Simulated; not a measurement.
# CsBi2H4: one candidate structure

Where does CsBi2H4 go from the start given, K2PdBr4 type (P4/mmm, No. 123)?

Program: an electronic-structure code. Level of theory: DFT PBE, scalar-relativistic, plane waves, PAW. These are calculated values, not measurements.

## Step 1: The starting structure

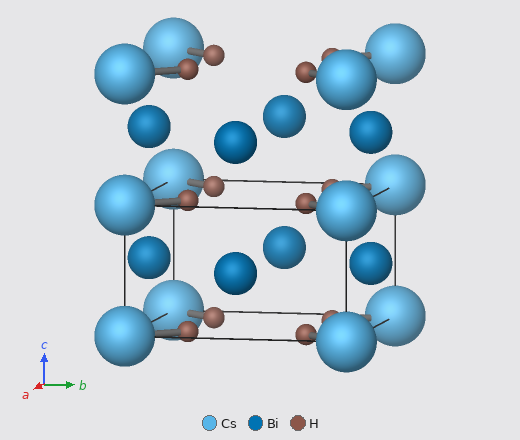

The starting structure, seen slightly off an axis (caesium blue, bismuth blue, hydrogen brown). 1×1×2 cells are drawn. Atoms on the faces are drawn again on the opposite ones.

Structure file:

```
Cs Bi H
1.0
     6.37402    0.00000    0.00000
     0.00000    6.37402    0.00000
     0.00000    0.00000    3.70707
Cs Bi H
1 2 4
Cartesian
  0.0000 0.0000 0.0000
  3.1870 0.0000 1.8535
  0.0000 3.1870 1.8535
  1.4866 1.4866 0.0000
  4.8874 1.4866 0.0000
  4.8874 4.8874 0.0000
  1.4866 4.8874 0.0000
```

## Step 2: A first look at the start

input.yaml

```yaml
crystal:
  lattice:
    - [6.3740213325, 0.0, 0.0]
    - [0.0, 6.3740213325, 0.0]
    - [0.0, 0.0, 3.7070668001]
  atoms:
    - { symbol: Cs, position: [0.0, 0.0, 0.0] }
    - { symbol: Bi, position: [0.5, 0.0, 0.5] }
    - { symbol: Bi, position: [0.0, 0.5, 0.5] }
    - { symbol: H, position: [0.23323, 0.23323, 0.0] }
    - { symbol: H, position: [0.76677, 0.23323, 0.0] }
    - { symbol: H, position: [0.76677, 0.76677, 0.0] }
    - { symbol: H, position: [0.23323, 0.76677, 0.0] }
basis:
  ecutwfc: 420
kpoints:
  mp_grid: { grid: [4, 4, 6] }
hamiltonian:
  xc: pbe
scf:
  occupations: { method: gaussian, width: 0.1 }
  lower_state_search: "off"
output:
  forces: true
  stress: true
  eigenvalues: true
```

The run is started by

```
$ dft run input.yaml --threads 1 --pin off --max-ram 2560MiB --backend cpu --events-out ev --progress --plain --runs-dir out
```

Output (excerpt; [...] marks lines left out):

```text
[...]
SCF converged after 6 iterations
Free energy (F): -30518.855677 eV
[...]
E sigma→0 (E₀):  -30518.846911 eV
Entropy (-TS):   -0.017533 eV (-2.505 meV/atom)
Fermi energy:    5.827534 eV
[...]
--- Forces (eV/Å), atoms counted from 1 ---
  atom   1  Cs     0.00000000     0.00000000     0.00000000
  atom   2  Bi     0.00000000    -0.00000000     0.00000000
  atom   3  Bi     0.00000000     0.00000000     0.00000000
  atom   4  H      1.16110181     1.16110181     0.00000000
  atom   5  H     -1.16110181     1.16110181     0.00000000
  atom   6  H     -1.16110181    -1.16110181     0.00000000
  atom   7  H      1.16110181    -1.16110181     0.00000000
[...]
--- Stress (GPa, compression-positive) ---
        5.272497       0.000000       0.000000
        0.000000       5.272497       0.000000
        0.000000       0.000000      -6.827692
  P = ⅓ Tr σ = 1.2391 GPa (12.391 kbar)
--- Band table (eV; the first three rows and the last of 24) ---
[...]
```

Wall time 6 s (1 thread of Arm Neoverse V2, shared host); peak memory 0.41 GiB.

From the probe: pressure 1.2 GPa, largest force 1.64 eV/Å, gap on this mesh none (metal). With stress or forces this large, a rough relaxation on a coarse mesh goes ahead of the careful one.

(Continued in part 2 of 4.)
